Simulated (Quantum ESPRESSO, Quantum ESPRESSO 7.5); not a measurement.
# Thickness dependence of 1T-TiTe2

Aim: screening, gap and ionisation potential of 1T-TiTe2 against the number of layers.

Calculated with Quantum ESPRESSO 7.5; plane-wave DFT, PBE, GBRV ultrasoft pseudopotentials (geometry by pw.x at PBE-D3(BJ), GBRV ultrasoft).

### Step 1. Starting point

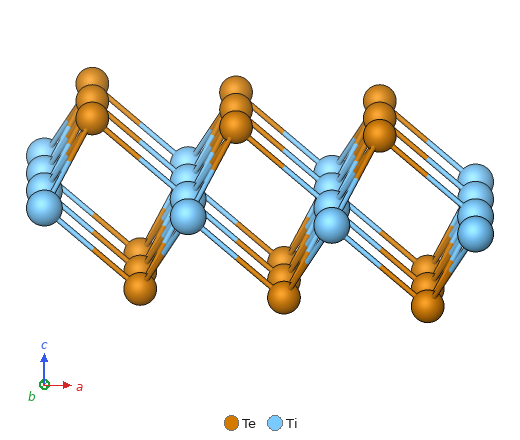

Start, viewed nearly edge on; tellurium orange, titanium blue. 3×3×1 cells are drawn. Some periodic images of atoms are drawn too.

The cell holds 3 atoms: 2 Te and 1 Ti. Its edges and angles: a = 3.750 Å, b = 3.750 Å, c = 20.676 Å, α = 90.0°, β = 90.0°, γ = 120.0°. It derives from TiTe2. Vacuum lies along c.

### Step 2. Relaxing cell and ions, 1 layer

Cell and atoms are relaxed with a D3(BJ) correction; only the in-plane cell moves (cell_dofree = 2Dxy), and the cutoff is raised for the stress.

Input file n1.relax.in:

```
&control
  prefix = 'n1.relax'
  outdir = './out'
  pseudo_dir = './pseudo'
  nstep = 50
  forc_conv_thr = 0.0004
  calculation = 'vc-relax'
  etot_conv_thr = 1e-06
/
&system
  ibrav = 0
  nat = 3
  ntyp = 2
  ecutwfc = 50
  ecutrho = 250
  vdw_corr = 'grimme-d3'
  dftd3_version = 4
  occupations = 'smearing'
  smearing = 'fd'
  degauss = 0.004
/
&electrons
  conv_thr = 1e-09
  mixing_beta = 0.4
  electron_maxstep = 120
  mixing_mode = 'plain'
/
&ions
/
&cell
  cell_dofree = '2Dxy'
  press_conv_thr = 0.3
/
ATOMIC_SPECIES
  Te  127.6000  te_pbe_v1.uspp.F.UPF
  Ti  47.8670  ti_pbe_v1.4.uspp.F.UPF
CELL_PARAMETERS angstrom
  3.75000000000000 0.00000000000000 0.00000000000000
  -1.87500000000000 3.24759526419164 0.00000000000000
  0.00000000000000 0.00000000000000 20.67592165313680
ATOMIC_POSITIONS crystal
  Te  0.666666666667 0.333333333333 0.411106220201
  Ti  0.000000000000 0.000000000000 0.500000000000
  Te  0.333333333333 0.666666666667 0.588893779799
K_POINTS automatic
  12 12 1 0 0 0
```

The run is started by

```bash
$ OMP_NUM_THREADS=1 mpirun -n 4 pw.x -nk 4 -in n1.relax.in > n1.relax.out
```

What it wrote:

```text
Program PWSCF v.7.5 starts
[citation notice left out]

     Parallel version (MPI & OpenMP), running on       4 processor cores
     Number of MPI processes:                 4
     Threads/MPI process:                     1

     MPI processes distributed on     1 nodes
[...]
Current dimensions of program PWSCF are:
     Max number of different atomic species (ntypx) = 10
     Max number of k-points (npk) =  40000
     Max angular momentum in pseudopotentials (lmaxx) =  4
     Message from routine setup:
     using ibrav=0 with symmetry is DISCOURAGED, use correct ibrav instead

     K-points division:     npool     =       4
     Subspace diagonalization in iterative solution of the eigenvalue problem:
     a serial algorithm will be used

     G-vector sticks info
     --------------------
     sticks:   dense  smooth     PW     G-vecs:    dense   smooth      PW
     Sum         859     685    199               113327    80995   12869

     Using Slab Decomposition

     bravais-lattice index     =            0
     lattice parameter (alat)  =       7.0865  a.u.
     unit-cell volume          =    1699.2397 (a.u.)^3
     number of atoms/cell      =            3
     number of atomic types    =            2
     number of electrons       =        24.00
     number of Kohn-Sham states=           16
     kinetic-energy cutoff     =      50.0000  Ry
     charge density cutoff     =     250.0000  Ry
     scf convergence threshold =      1.0E-09
     mixing beta               =       0.4000
     number of iterations used =            8  plain     mixing
     energy convergence thresh.=      1.0E-06
     force convergence thresh. =      4.0E-04
     press convergence thresh. =      3.0E-01
     Exchange-correlation=  SLA  PW   PBX  PBC
                           (   1   4   3   4   0   0   0)
     nstep                     =           50

     celldm(1)=   7.086473  celldm(2)=   0.000000  celldm(3)=   0.000000
     celldm(4)=   0.000000  celldm(5)=   0.000000  celldm(6)=   0.000000

     crystal axes: (cart. coord. in units of alat)
               a(1) = (   1.000000   0.000000   0.000000 )
               a(2) = (  -0.500000   0.866025   0.000000 )
               a(3) = (   0.000000   0.000000   5.513579 )

     reciprocal axes: (cart. coord. in units 2 pi/alat)
               b(1) = (  1.000000  0.577350 -0.000000 )
               b(2) = (  0.000000  1.154701  0.000000 )
               b(3) = (  0.000000 -0.000000  0.181370 )

     PseudoPot. # 1 for Te read from file:
     ./pseudo/te_pbe_v1.uspp.F.UPF
     Pseudo is Ultrasoft + core correction, Zval =  6.0
     Generated by new atomic code, or converted to UPF format
     Using radial grid of  891 points,  5 beta functions with:
                l(1) =   0
                l(2) =   0
                l(3) =   1
                l(4) =   1
                l(5) =   2
     Q(r) pseudized with  6 coefficients,  rinner =    1.800   1.800   1.800
                                                       1.800   1.800

     PseudoPot. # 2 for Ti read from file:
     ./pseudo/ti_pbe_v1.4.uspp.F.UPF
     Pseudo is Ultrasoft + core correction, Zval = 12.0
     Generated by new atomic code, or converted to UPF format
     Using radial grid of  851 points,  6 beta functions with:
                l(1) =   0
                l(2) =   0
                l(3) =   1
                l(4) =   1
                l(5) =   2
                l(6) =   2
     Q(r) pseudized with  6 coefficients,  rinner =    1.000   1.000   1.000
                                                       1.000   1.000

     atomic species   valence    mass     pseudopotential
     Te                6.00   127.60000     Te( 1.00)
     Ti               12.00    47.86700     Ti( 1.00)

     12 Sym. Ops., with inversion, found

   Cartesian axes

     site n.     atom                  positions (alat units)
         1        Te     tau(   1) = (   0.5000000   0.2886751   2.2666667  )
         2        Ti     tau(   2) = (   0.0000000   0.0000000   2.7567896  )
         3        Te     tau(   3) = (  -0.0000000   0.5773503   3.2469124  )

     --------------------------------------------
     DFT-D3 Dispersion Correction (3-body terms):
     --------------------------------------------
       Reference C6 values for interpolation:

         atom   Coordination number   C6
         Ti         0.000          2723.84
         Ti         1.830           604.00
         Ti         3.868           643.18
         Te         0.000           851.07
         Te         0.981           850.20
         Te         1.964           837.16

       Values used:

         atom   Coordination number  R0_AB[au]  C6      C8
         Te         3.573            3.676    837.16  84978.06
         Ti         6.205            3.557    643.18  76289.64
         Te         3.573            3.676    837.16  84978.06

         Molecular C6 ( Ry / a.u.^6 ) =      6908.82

     number of k points=    19  Fermi-Dirac smearing, width (Ry)=  0.0040
                       cart. coord. in units 2pi/alat
        k(    1) = (   0.0000000   0.0000000   0.0000000), wk =   0.0138889
        k(    2) = (   0.0000000   0.0962250   0.0000000), wk =   0.0833333
        k(    3) = (   0.0000000   0.1924501   0.0000000), wk =   0.0833333
        k(    4) = (   0.0000000   0.2886751   0.0000000), wk =   0.0833333
        k(    5) = (   0.0000000   0.3849002   0.0000000), wk =   0.0833333
        k(    6) = (   0.0000000   0.4811252   0.0000000), wk =   0.0833333
        k(    7) = (   0.0000000  -0.5773503   0.0000000), wk =   0.0416667
        k(    8) = (   0.0833333   0.1443376   0.0000000), wk =   0.0833333
        k(    9) = (   0.0833333   0.2405626   0.0000000), wk =   0.1666667
        k(   10) = (   0.0833333   0.3367877   0.0000000), wk =   0.1666667
[...]
k(   19) = (   0.3333333   0.5773503   0.0000000), wk =   0.0277778

     Dense  grid:   113327 G-vectors     FFT dimensions: (  36,  36, 200)

     Smooth grid:    80995 G-vectors     FFT dimensions: (  32,  32, 180)

     Estimated max dynamical RAM per process >     182.42 MB

     Estimated total dynamical RAM >     646.69 MB

     Initial potential from superposition of free atoms

     starting charge      22.9995, renormalised to      24.0000

     negative rho (up, down):  2.196E-03 0.000E+00
     Starting wfcs are   18 randomized atomic wfcs

     total cpu time spent up to now is        1.5 secs

     per-process dynamical memory:    88.6 Mb

     Self-consistent Calculation

     iteration #  1     ecut=    50.00 Ry     beta= 0.40
[...]
negative rho (up, down):  1.917E-03 0.000E+00

     total cpu time spent up to now is       46.9 secs

     total energy              =    -172.47568373 Ry
     estimated scf accuracy    <       0.00047374 Ry

[...]
iteration # 10     ecut=    50.00 Ry     beta= 0.40
[...]
negative rho (up, down):  1.922E-03 0.000E+00

[...]
End of self-consistent calculation

[...]
the Fermi energy is    -0.6803 ev

!    total energy              =    -172.47590750 Ry
     estimated scf accuracy    <          4.0E-11 Ry
     smearing contrib. (-TS)   =      -0.00098288 Ry
     internal energy E=F+TS    =    -172.47492462 Ry

     The total energy is F=E-TS. E is the sum of the following terms:
     one-electron contribution =    -701.69593293 Ry
     hartree contribution      =     351.11028685 Ry
     xc contribution           =     -46.88848511 Ry
     ewald contribution        =     225.07480010 Ry
     DFT-D3 Dispersion         =      -0.07559352 Ry

     convergence has been achieved in  10 iterations

     negative rho (up, down):  1.922E-03 0.000E+00

     Forces acting on atoms (cartesian axes, Ry/au):

     atom    1 type  1   force =    -0.00000000   -0.00000000    0.02009182
     atom    2 type  2   force =     0.00000000    0.00000000    0.00000000
     atom    3 type  1   force =     0.00000000    0.00000000   -0.02009182

     Total force =     0.028414     Total SCF correction =     0.000015

     Computing stress (Cartesian axis) and pressure

     negative rho (up, down):  1.922E-03 0.000E+00
          total   stress  (Ry/bohr**3)                   (kbar)     P=       -9.91
  -0.00006022  -0.00000000   0.00000000           -8.86       -0.00        0.00
  -0.00000000  -0.00006022   0.00000000           -0.00       -8.86        0.00
  -0.00000000  -0.00000000  -0.00008164           -0.00       -0.00      -12.01

     Energy error            =      2.3E-03 Ry
     Gradient error          =      2.0E-02 Ry/Bohr
     Cell gradient error     =      8.9E+00 kbar

     number of scf cycles    =   3
     number of bfgs steps    =   2

     enthalpy           old  =    -172.4735985846 Ry
     enthalpy           new  =    -172.4759074984 Ry

     CASE: enthalpy          _new < enthalpy          _old

     new trust radius        =       0.0544751768 bohr
     new conv_thr            =       0.0000000005 Ry

     new unit-cell volume =   1669.36673 a.u.^3 (   247.37463 Ang^3 )
     density =      2.03438 g/cm^3

CELL_PARAMETERS (angstrom)
   3.716890973  -0.000000000   0.000000000
  -1.858445487   3.218922006   0.000000000
   0.000000000   0.000000000  20.675921653

ATOMIC_POSITIONS (crystal)
Te               0.6666666667        0.3333333333        0.4142749282
Ti               0.0000000000        0.0000000000        0.5000000000
Te               0.3333333333        0.6666666667        0.5857250718

[...]
NEW-OLD atomic charge density approx. for the potential
     New effective cutoffs (rho, wfc):  254.13   50.88

     negative rho (up, down):  1.884E-03 0.000E+00

     total cpu time spent up to now is       62.4 secs

     per-process dynamical memory:    94.5 Mb

[...]
!    total energy              =    -172.47812624 Ry
[...]
Total force =     0.012573     Total SCF correction =     0.000050
[...]
number of bfgs steps    =   3
[...]
new trust radius        =       0.0473473551 bohr
[...]
!    total energy              =    -172.47871949 Ry
[...]
Total force =     0.002468     Total SCF correction =     0.000015
[...]
number of bfgs steps    =   4
[...]
new trust radius        =       0.0040296789 bohr
[...]
!    total energy              =    -172.47872941 Ry
[...]
Total force =     0.001379     Total SCF correction =     0.000007
[...]
number of bfgs steps    =   5
[...]
new trust radius        =       0.0044326468 bohr
[...]
!    total energy              =    -172.47874288 Ry
[...]
Total force =     0.000460     Total SCF correction =     0.000006
[...]
number of bfgs steps    =   6
[...]
new trust radius        =       0.0066489701 bohr
[...]
!    total energy              =    -172.47876449 Ry
[...]
Total force =     0.000451     Total SCF correction =     0.000001
[...]
number of bfgs steps    =   7
[...]
new trust radius        =       0.0099734552 bohr
[...]
!    total energy              =    -172.47878672 Ry
[...]
Total force =     0.000965     Total SCF correction =     0.000003
[...]
number of bfgs steps    =   8
[...]
new trust radius        =       0.0149601828 bohr
[...]
!    total energy              =    -172.47880452 Ry
[...]
Total force =     0.000926     Total SCF correction =     0.000010
[...]
number of bfgs steps    =   9
[...]
new trust radius        =       0.0041364209 bohr
[...]
Self-consistent Calculation

     iteration #  1     ecut=    50.00 Ry     beta= 0.40
     Davidson diagonalization with overlap
     ethr =  1.00E-06,  avg # of iterations =  2.0

     Threshold (ethr) on eigenvalues was too large:
     Diagonalizing with lowered threshold

     Davidson diagonalization with overlap
     ethr =  9.20E-09,  avg # of iterations =  2.1

     negative rho (up, down):  1.766E-03 0.000E+00

     total cpu time spent up to now is      181.7 secs

     total energy              =    -172.47880617 Ry
     estimated scf accuracy    <       0.00000217 Ry

[...]
iteration #  7     ecut=    50.00 Ry     beta= 0.40
[...]
negative rho (up, down):  1.765E-03 0.000E+00

[...]
End of self-consistent calculation

          k = 0.0000 0.0000 0.0000 ( 10017 PWs)   bands (ev):

   -57.9741 -34.2220 -34.2220 -34.1996 -12.7611 -11.9570  -4.9722  -2.1939
    -1.9286  -1.9286  -0.1168  -0.0710  -0.0710   0.7694   0.7694   2.9403

          k = 0.0000 0.0979 0.0000 ( 10041 PWs)   bands (ev):

   -57.9739 -34.2256 -34.2228 -34.1988 -12.6790 -11.9003  -4.8794  -2.5242
    -1.9186  -1.7238  -0.5483  -0.2896  -0.1208   0.7071   0.9050   2.4572

          k = 0.0000 0.1958 0.0000 ( 10094 PWs)   bands (ev):

   -57.9731 -34.2354 -34.2251 -34.1967 -12.4403 -11.7375  -4.6112  -3.0443
    -1.9114  -1.7770  -1.5246  -0.6582  -0.2086   0.7237   1.0298   1.8212

          k = 0.0000 0.2937 0.0000 ( 10140 PWs)   bands (ev):

   -57.9721 -34.2488 -34.2282 -34.1938 -12.0714 -11.4943  -4.2156  -3.6527
    -2.9767  -1.9651  -1.7227  -0.9322  -0.4112   0.7950   0.9834   1.7248

          k = 0.0000 0.3916 0.0000 ( 10148 PWs)   bands (ev):

   -57.9711 -34.2621 -34.2314 -34.1908 -11.6291 -11.2222  -4.4633  -4.0828
    -3.5522  -2.0969  -2.0387  -1.0547  -0.6029   0.8697   0.9244   2.0572

          k = 0.0000 0.4895 0.0000 ( 10142 PWs)   bands (ev):

   -57.9703 -34.2718 -34.2337 -34.1887 -11.2212 -11.0090  -5.2344  -4.5557
    -3.1554  -2.3107  -2.2258  -1.0930  -0.7111   0.7951   1.0547   2.4021

[...]
the Fermi energy is    -0.5693 ev

!    total energy              =    -172.47880725 Ry
     estimated scf accuracy    <          1.4E-12 Ry
     smearing contrib. (-TS)   =      -0.00091088 Ry
     internal energy E=F+TS    =    -172.47789637 Ry

     The total energy is F=E-TS. E is the sum of the following terms:
     one-electron contribution =
```

It took 4.1 min on 4 MPI ranks of Arm Neoverse V1, shared host; peak memory 0.81 GiB.

The steps of the relaxation:

```csv
step,energy less that of the first step (eV),largest force (eV/Å),volume (Å³)
1,0.0000,0.8489,251.80
2,-0.0357,0.6953,250.66
3,-0.0671,0.5166,249.38
4,-0.0973,0.2286,247.37
5,-0.1054,0.0449,245.50
6,-0.1055,0.0251,245.52
7,-0.1057,0.0084,245.38
8,-0.1060,0.0082,244.98
9,-0.1063,0.0176,244.38
10,-0.1066,0.0168,243.48
11,-0.1066,0.0075,243.23
12,-0.1066,0.0011,243.21
13,-0.1066,0.0010,243.21
```

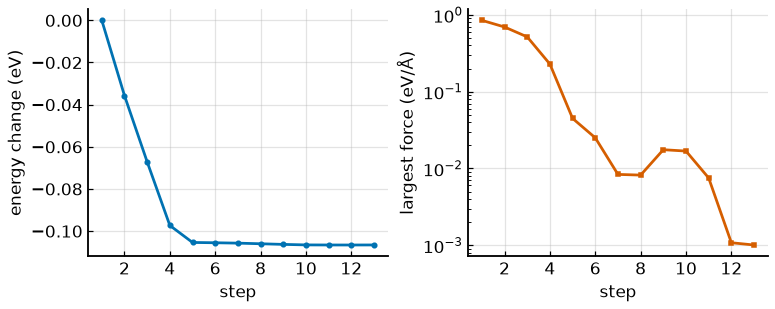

Energy and largest force along the relaxation.

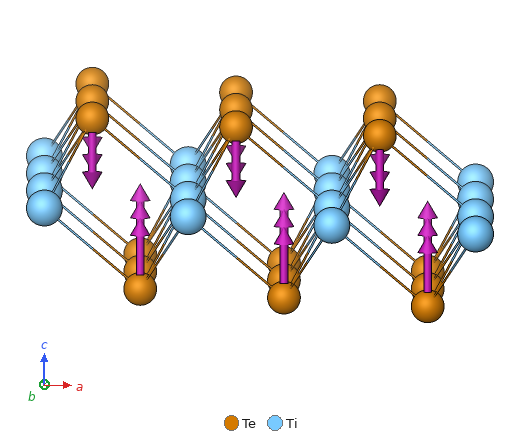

Displacements in the relaxation, exaggerated, measured against the changing cell; the longest in the cell stands for 0.08 Å. 3×3×1 cells are drawn. Some periodic images of atoms are drawn too.

```csv
cell as run,before,after,change
a (Å),3.750,3.685,-1.7 %
b (Å),3.750,3.685,-1.7 %
```

The atoms that moved most (Å, along periodic axes as changes of fractional coordinates times the final cell, across vacuum about the mean position):

```csv
atom,dx,dy,dz,length
Te1,0.000,0.000,0.078,0.078
Te3,0.000,0.000,-0.078,0.078
```

Final coordinates:

```
CELL_PARAMETERS angstrom
3.68544 0.00000 0.00000
-1.84272 3.19168 0.00000
0.00000 0.00000 20.67592
ATOMIC_POSITIONS crystal
Te 0.66667 0.33333 0.41487
Ti 0.00000 0.00000 0.50000
Te 0.33333 0.66667 0.58513
```

 The last row is no step: it is a fresh SCF in the final cell with a new plane-wave basis, +0 meV from the row before.

Numbers from this step:

| Property | Result |
| --- | --- |
| free energy | -2346.6937 eV |
| energy at zero smearing | -2346.6875 eV |
| Fermi energy | -0.5693 eV |

(Part 1 of 7 ends here.)

[Logs are printed without paths, hosts, clocks, repeated set-up lines and the standing remarks that a program may print on its own settings, such as how far it seeks lower states.]

[Hosts, paths, dates, database ids (printed as entryN), source tags and the programs' standing remarks are cut or masked in the printed files.]

[Maps of the electrostatic potential energy from the unnamed code leave out the sawtooth potential of an applied field or a dipole correction, so their vacuum need not be flat; planar profiles and work functions include it.]
